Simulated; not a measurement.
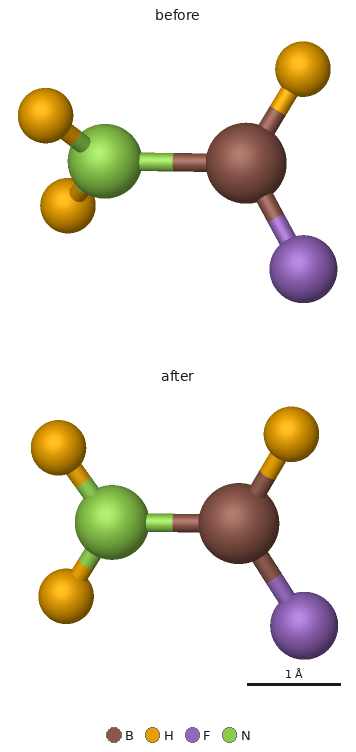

The structure of BNH3F before (top) and after (bottom) a relaxation, at one scale.

Style: ball-and-stick. Shown at a tilt.

The run prepares the start of a later molecular dynamics calculation, from a guessed geometry.

All numbers below come from an electronic-structure code, RKS B3LYP-D4/def2-SVP. Settings: no spin polarisation; force threshold 0.02 eV/Å; at most 40 steps.

**Summarise the run.**

The largest moves after the best rigid fit, 0.59 Å, are those of H atoms. By element the largest moves are H 0.59 Å, F 0.47 Å, B 0.08 Å, N 0.08 Å. Some distances before and after: B–N 1.550 → 1.394 Å, H–N 1.060 → 1.012 Å, B–F 1.320 → 1.340 Å, B–H 1.190 → 1.207 Å. Among the angles between lasting bonds that change: H–N–H 120.0° → 114.5°, B–N–H 120.0° → 122.7°. Among other motions, groups turn about B–N by about 65°. Over 6 geometry steps the energy falls by 114.3 kJ/mol. Largest force component: 3.2 eV/Å at the start, 0.0053 eV/Å at the end. The run took 8.5 s on 1 thread of Arm Neoverse V2 (shared host), peak memory 0.12 GiB.
